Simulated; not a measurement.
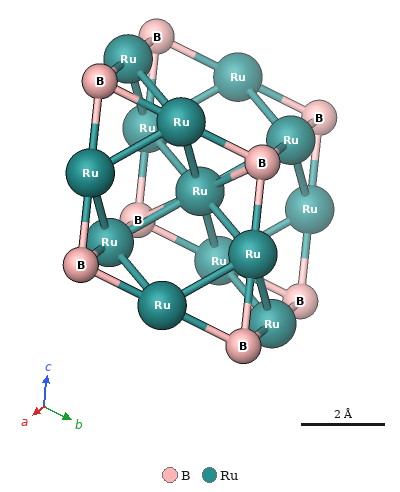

Figure 1. The structure as given in the input (ball-and-stick view of the cell of the calculation, seen slightly off an axis). Near neighbours in the crystal (not all of them lie inside the picture): B has 8 Ru at 2.24 Å; Ru has 2 B at 2.24 Å and 6 Ru at 2.59 Å.

Band-structure calculation, with input and output: Ru$_{4}$B

- system: Ru$_{4}$B (5 atoms in the cell)
- method: DFT PBE, scalar-relativistic, plane waves, PAW, no spin polarisation

The structure was made by a generator, so it may or may not be a known phase.

Input
```yaml
crystal:
  lattice:
    - [-2.5912636537, 2.5912636537, 2.5912636537]
    - [2.5912636537, -2.5912636537, 2.5912636537]
    - [2.5912636537, 2.5912636537, -2.5912636537]
  atoms:
    - { symbol: B, position: [0.0, 0.0, 0.0] }
    - { symbol: Ru, position: [0.5, 0.5, 0.5] }
    - { symbol: Ru, position: [0.0, 0.0, 0.5] }
    - { symbol: Ru, position: [0.0, 0.5, 0.0] }
    - { symbol: Ru, position: [0.5, 0.0, 0.0] }
basis:
  ecutwfc: 420
kpoints:
  mp_grid: { grid: [10, 10, 10] }
  band_path:
    path:
      - [[0.0, 0.0, 0.0], [0.5, -0.5, 0.5], [0.0, 0.0, 0.5], [0.0, 0.0, 0.0], [0.25, 0.25, 0.25], [0.5, -0.5, 0.5]]
      - [[0.25, 0.25, 0.25], [0.0, 0.0, 0.5]]
    npoints: 14
hamiltonian:
  xc: pbe
scf:
  occupations: { method: gaussian, width: 0.1 }
  n_extra_bands: 12
output:
  forces: true
  stress: true
  eigenvalues: true
  populations: true
  dos: { projected: true, de: 0.02, nscf_kmesh: { grid: [12, 12, 12] } }
  bader: true
  write_density: true
  write_potential: true
  elf: true
  volumetric_format: npy
```

Run on 1 thread of Intel Xeon @ 2.70GHz, 189 GiB of memory available, shared host.

Run as:
```bash
dft run input.yaml --threads 1 --pin off --max-ram 2560MiB --backend cpu --events-out ev --progress --plain --runs-dir out
```

Output
```
scf.n_extra_bands = 12 over 34 filled bands (N_el = 67.0): the run solves 46 bands
Engine: dft, x86_64-unknown-linux-gnu
Pseudopotentials: kind: paw
Pseudopotential: B, paw, valence charge 3, recommended cutoff 420 eV (normal), B.paw
Pseudopotential: Ru, paw, valence charge 16, recommended cutoff 420 eV (normal), Ru.paw
Functional definition: PBE
  parameter kappa = 0.804
  parameter beta = 0.06672455060314922
  exchange = pbe_x(kappa = kappa, mu = beta*pi^2/3)
  correlation = pbe_c(beta = beta)
Crystal: 5 atoms, lattice volume = 69.598 Å³
Basis set: ecut = 420 eV, 1409 PW (Γ), exchange–correlation on 60×60×60 points (8 copies of the dense FFT grid, shifted against one another)
Bands: 46, of which v1, the nominal top of the filled ones, is band 34 counted from 1 (33 counted from 0)
Symmetry: 48 space group operations
Space group: Im-3m (ITA 229), of the structure as read, at distance tolerance 4.1e-5 Å
k-points: 47 of 1000
Non-local potential: B, projectors of the file, l = 0: 2, l = 1: 2, l = 2: 1
Non-local potential: Ru, projectors of the file, l = 0: 3, l = 1: 2, l = 2: 2, l = 3: 1
PAW form: soft (Blöchl's): semilocal exchange-correlation on the pseudo side does not see the compensation charge
PAW one-centre angular grid: B, 110 points (default); XC on 64 Gauss nodes
PAW one-centre angular grid: Ru, 590 points (default); XC on 64 Gauss nodes
Initial density: superposition of atomic densities (neutral atoms: chi_scale 0, normalization atom), corrected by the library's trained network
Initial wavefunctions: pseudopotential atomic-orbital guess
Functional: x = pbe(κ = 0.804, μ = 0.2195149727645171), c = pbe(β = 0.06672455060314922)
SCF iter   1: F=—  HF=-23666.922242 eV  |F-HF|=—  |Δ(HF+E_count)|=         —  Δρ=7.60e-3  dr2=4.83e-2  ethr=1.77e-3  ⟨swp⟩=5.2  Hψ=8071  notcnv=0  defer=49
preconditioner: auto → Kerker (q_TF=auto, 2.711 Å⁻¹)  [metal: Δε(μ)=0.006 eV  Ē_g=7.808 eV  σ=0.100 eV  W_gap=0.03  n_scr=18 (ndim 8)  ℏωp=26.3 eV  f_vac=0.000  D(μ)=9.99/eV (n_scr^D=140)]
SCF iter   2: F=—  HF=-23666.916186 eV  |F-HF|=—  |Δ(HF+E_count)|=   6.06e-3  Δρ=3.60e-3  dr2=1.57e-2  ethr=7.21e-5  ⟨swp⟩=1.6  Hψ=2670  notcnv=0  defer=77
SCF iter   3: F=—  HF=-23666.913398 eV  |F-HF|=—  |Δ(HF+E_count)|=   2.79e-3  Δρ=7.53e-4  dr2=5.17e-4  ethr=2.34e-5  ⟨swp⟩=2.0  Hψ=2628  notcnv=0  defer=77
SCF iter   4: F=—  HF=-23666.913302 eV  |F-HF|=—  |Δ(HF+E_count)|=   9.66e-5  Δρ=1.57e-4  dr2=1.53e-5  ethr=7.72e-7  ⟨swp⟩=2.1  Hψ=3221  notcnv=0  defer=77
SCF iter   5: F=—  HF=-23666.913306 eV  |F-HF|=—  |Δ(HF+E_count)|=   4.15e-6  Δρ=4.53e-5  dr2=8.30e-7  ethr=2.28e-8  ⟨swp⟩=2.0  Hψ=2950  notcnv=0  defer=77
SCF iter   6: F=-23666.913306 eV  HF=-23666.913306 eV  |F-HF|=1.72e-8  |Δ(HF+E_count)|=   2.38e-8  Δρ=1.20e-5  dr2=9.44e-8  ethr=1.49e-10  ⟨swp⟩=13.1  Hψ=15214  notcnv=0
SCF 1 converged in 6 iterations: F = -23666.913306 eV  dr2 = 9.44e-8
  greatest PAW one-centre occupation: 0.998 electrons in one spin orbital (limit 2), on the Ru atom at site 3 (counted from 0), in its partial waves of l = 0
```

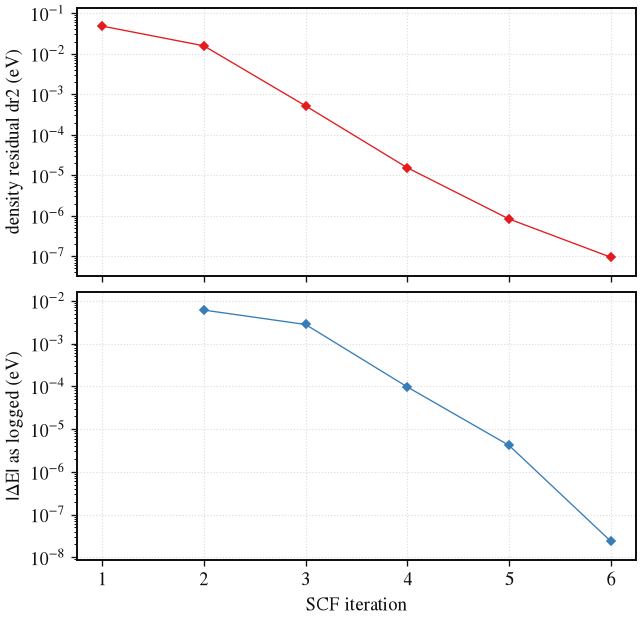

Figure 2. Convergence of the self-consistent field: density residual dr2 and size of the energy change against the SCF iteration. The residual falls at every step.

```
NSCF: frozen V_eff on 86 k-points
NSCF: frozen V_eff on 72 k-points
SCF converged after 6 iterations
Free energy (F): -23666.913306 eV
Harris-Foulkes:  -23666.913306 eV  (|F-HF|=1.72e-8)
Internal energy: -23666.863332 eV  (E = F + TS)
E sigma→0 (E₀):  -23666.888319 eV
Entropy (-TS):   -0.049973 eV (-9.995 meV/atom)
Fermi energy:    18.733537 eV
--- Per-component energies (eV) ---
  E_band       = -458.871949
  E_kinetic    = 2105.664188
  E_local      = -6161.218742  (includes V_loc(G=0)·N_el)
  E_nonlocal   = 1391.280038
  E_hartree    = 2044.743195
  E_xc         = -790.916749
  E_vxc        = -990.382364  (∫ρ·V_xc dr)
  E_paw        = -13924.377567  (= ΣΔE_a)
  E_vpaw       = -893.679275  (= ΣTr[D̂ρ^β])
  E_aug_tail   = -0.000710  (compensation charges beyond the density's cutoff)
  E_ewald      = -8332.036985
  E_smearing   = -0.049973  (= −TS)
  E_closure    = -0.000000  (closes the sum)
  Σ components = -23666.913306   (vs F -23666.913306, Δ=0.00e0)
--- Forces (eV/Å), atoms counted from 1 ---
  atom   1  B     -0.00000000     0.00000000     0.00000000
  atom   2  Ru     0.00000000     0.00000000     0.00000000
  atom   3  Ru     0.00000000     0.00000000    -0.00000000
  atom   4  Ru     0.00000000     0.00000000    -0.00000000
  atom   5  Ru     0.00000000    -0.00000000    -0.00000000
  max |Σ_I F_I| component: 5.48e-29 eV/Å
--- Stress (GPa, compression-positive) ---
       -0.000666      -0.000000      -0.000000
       -0.000000      -0.000666       0.000000
        0.000000       0.000000      -0.000666
  P = ⅓ Tr σ = -0.0007 GPa (-0.007 kbar)
--- Band table (eV; the first three rows and the last of 47) ---
  k-point 0: bands = ["-54.0497", "-53.8687", "-53.8687", "-53.8687", "-24.3746", "-24.3746", "-24.3746", "-24.2697", "-24.2697", "-24.2697", "-23.6212", "-23.6212", "-23.6212", "-23.5601", "-23.4511", "-23.4511", "8.5243", "12.7535", "13.2734", "13.2734", "13.9072", "13.9072", "15.2881", "15.2881", "15.2881", "17.8817", "17.8817", "17.8817", "18.2264", "18.2264", "18.2264", "18.2781", "18.2781", "18.2781", "19.9823", "19.9823", "19.9823", "21.7089", "21.7089", "21.7089", "24.0670", "24.0670", "24.0670", "26.8151", "30.6702", "30.6702"]
  k-point 1: bands = ["-54.0452", "-53.8731", "-53.8688", "-53.8688", "-24.3680", "-24.3673", "-24.3538", "-24.2620", "-24.2611", "-24.2497", "-23.6404", "-23.6386", "-23.6176", "-23.5757", "-23.4711", "-23.4593", "8.6343", "12.8700", "13.3399", "13.3681", "13.9668", "14.0059", "15.1742", "15.2960", "15.3860", "17.1291", "17.1545", "17.7277", "17.8338", "18.1986", "18.2555", "18.6097", "18.7988", "19.0171", "19.8839", "19.9289", "19.9474", "21.3392", "21.3801", "21.7483", "23.7740", "24.3956", "24.4650", "26.9020", "30.2729", "30.3672"]
  k-point 2: bands = ["-54.0323", "-53.8859", "-53.8691", "-53.8690", "-24.3542", "-24.3526", "-24.2937", "-24.2340", "-24.2295", "-24.1916", "-23.6952", "-23.6889", "-23.6257", "-23.6073", "-23.5293", "-23.4785", "8.9500", "13.1950", "13.5310", "13.6166", "14.1547", "14.2985", "14.8217", "15.1931", "15.6726", "16.3127", "16.6143", "17.1505", "17.6344", "18.2341", "18.2970", "18.5550", "18.9292", "19.3525", "19.6934", "19.7739", "19.8826", "20.5811", "20.9672", "22.0837", "23.2261", "24.9675", "25.1863", "27.1435", "29.7875", "29.9088"]
  k-point 46: bands = ["-53.9580", "-53.9580", "-53.9580", "-53.7818", "-24.5321", "-24.3697", "-24.3697", "-24.2263", "-24.2263", "-24.2263", "-23.5877", "-23.5877", "-23.5877", "-23.5167", "-23.5167", "-23.5167", "12.3014", "12.3014", "12.3014", "12.4791", "14.5719", "14.5719", "14.5719", "14.6869", "14.6869", "14.6869", "17.2152", "17.2152", "17.2152", "17.8351", "17.8351", "17.8351", "18.5122", "18.5122", "20.0024", "20.3063", "20.3063", "21.8584", "21.8584", "23.9322", "23.9322", "23.9322", "26.2081", "29.4994", "29.4994", "29.4994"]
--- Löwdin populations: 5 sites ---
  site symbol       q [e]
     0      B      3.7435
     1     Ru     15.7520
     2     Ru     15.7520
     3     Ru     15.7520
     4     Ru     15.7520
  spilling = 0.003707 (of n_electrons = 67.000000)
--- Bader charges: 5 sites ---
  site symbol  charge [e]  shift [e]
     0      B     -0.2985     0.0048
     1     Ru      0.0746     0.0012
     2     Ru      0.0746     0.0012
     3     Ru      0.0746     0.0012
     4     Ru      0.0746     0.0012
  estimated error of the sums over rays = 2.7e-4 e
```

File bader_charges.tsv
```
# site	symbol	x_ang	y_ang	z_ang	partial_charge_e	electrons	volume_ang3	relative_density_drop	shared_charge_e	partial_wave_shift_e
# quadrature_error_electrons = 2.7e-4
0	B	0.0000	0.0000	0.0000	-0.29848	5.29848	7.23	-	-0.29848	0.00477
1	Ru	1.2956	1.2956	1.2956	0.07462	43.92538	15.59	-	0.07462	0.00119
2	Ru	1.2956	1.2956	-1.2956	0.07462	43.92538	15.59	-	0.07462	0.00119
3	Ru	1.2956	-1.2956	1.2956	0.07462	43.92538	15.59	-	0.07462	0.00119
4	Ru	-1.2956	1.2956	1.2956	0.07462	43.92538	15.59	-	0.07462	0.00119
```

File populations.tsv
```
# site	symbol	l	j	q
# orbitals = lowdin
# n_electrons = 67.000000
# spilling = 0.003707
0	B	0_2S	-	1.080164
0	B	1_2P	-	2.663352
1	Ru	0_4S	-	1.948003
1	Ru	0_5S	-	0.653749
1	Ru	1_4P	-	5.986499
1	Ru	2_4D	-	7.163778
2	Ru	0_4S	-	1.948003
2	Ru	0_5S	-	0.653749
2	Ru	1_4P	-	5.986499
2	Ru	2_4D	-	7.163778
3	Ru	0_4S	-	1.948003
3	Ru	0_5S	-	0.653749
3	Ru	1_4P	-	5.986499
3	Ru	2_4D	-	7.163778
4	Ru	0_4S	-	1.948003
4	Ru	0_5S	-	0.653749
4	Ru	1_4P	-	5.986499
4	Ru	2_4D	-	7.163778
```

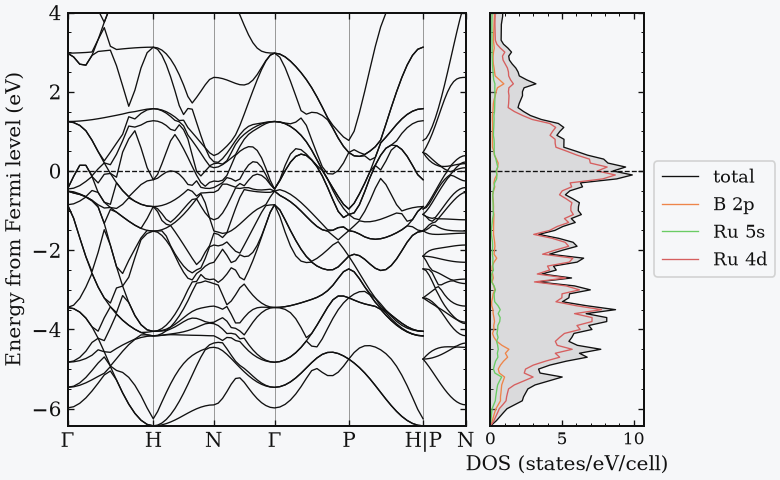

Figure 3. Band structure along Γ–H–N–Γ–P–H|P–N and density of states (projected on Löwdin-orthogonalised atomic shells), with energies from the Fermi level. Bands cross the Fermi level: a metal at this level of theory.

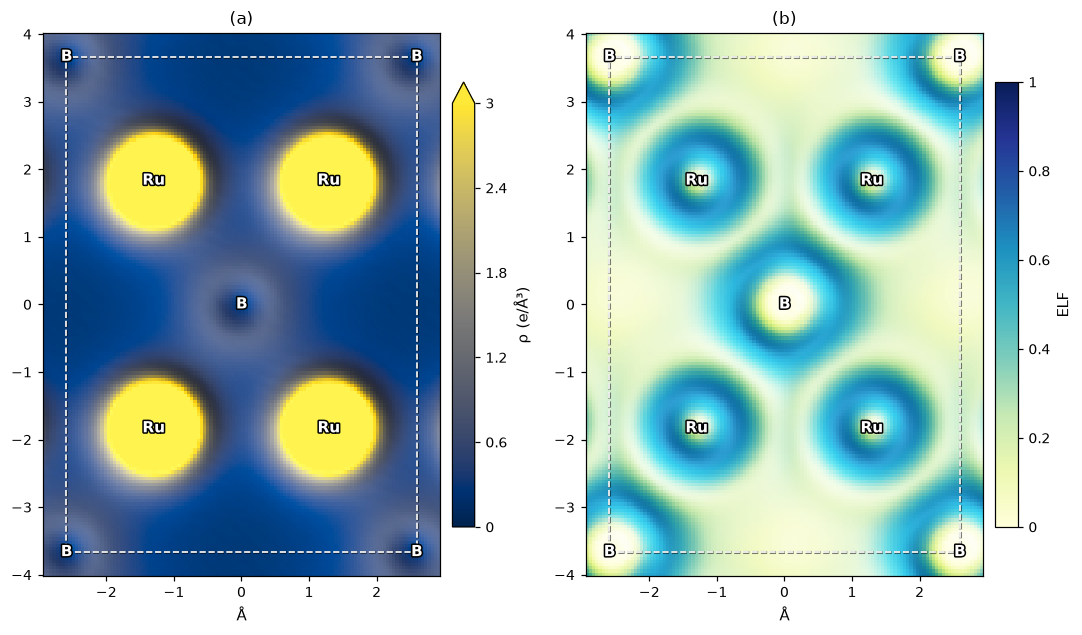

Figure 4. (a) valence electron density; (b) electron localisation function on the (101̄) plane of the conventional cell. B–Ru (2.24 Å): ρ is about 0.59 e/Å³ halfway; the ELF is about 0.30 at the midpoint. Ru–Ru (2.59 Å): ρ is about 0.45 e/Å³ halfway; the ELF is about 0.30 at the midpoint (no localised pair between them). Away from the nuclei the density in this plane falls to 0.08 e/Å³ at its lowest. The strong features right at Ru lie inside the PAW spheres (semicore, d or f shells) and say nothing about bonding. Core electrons are frozen (PAW), so the fields are smoothed inside the atomic spheres.

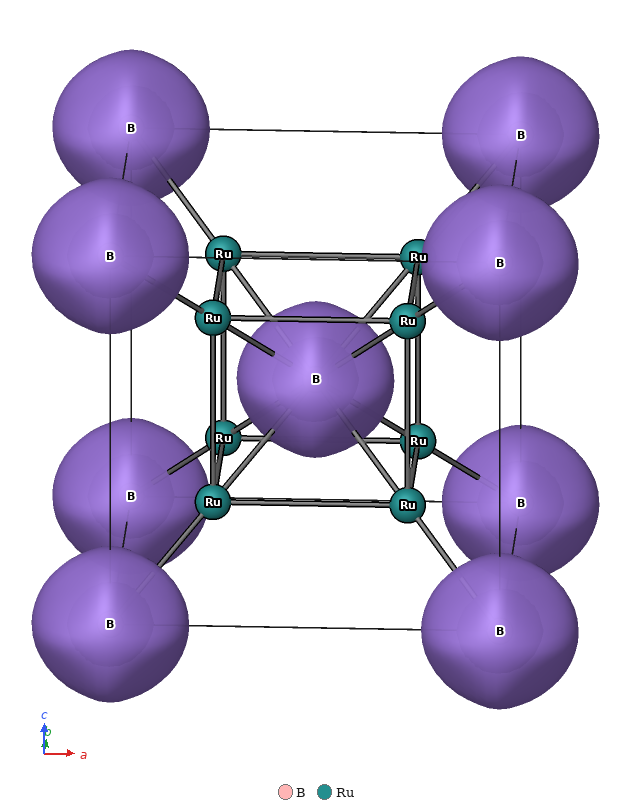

Figure 5. Isosurface of the ELF at 0.5 (purple), seen at an oblique angle. Core shells and regions of very low density are left out. Sticks mark near contacts. The outline is the cell set on symmetry axes. Profiles from the grid: B–Ru (2.24 Å): the ELF is about 0.30 at the midpoint. Ru–Ru (2.59 Å): the ELF is about 0.30 at the midpoint; no shared electron pair.

Key numbers

```json
{"quantity": "outcome", "value": "converged"}
{"quantity": "space group (tolerance 0.01 Å)", "value": "Im-3m (229)"}
{"quantity": "electrons treated", "value": "67"}
{"quantity": "free energy", "value": "−23666.9133 eV"}
{"quantity": "Fermi energy", "value": "18.734 eV"}
{"quantity": "gap on the k-point mesh", "value": "none (metallic)"}
{"quantity": "pressure", "value": "0.00 GPa"}
{"quantity": "largest force (length of the vector)", "value": "under 0.001 eV/Å"}
{"quantity": "wall time", "value": "50 s"}
{"quantity": "peak memory", "value": "0.47 GiB"}
```
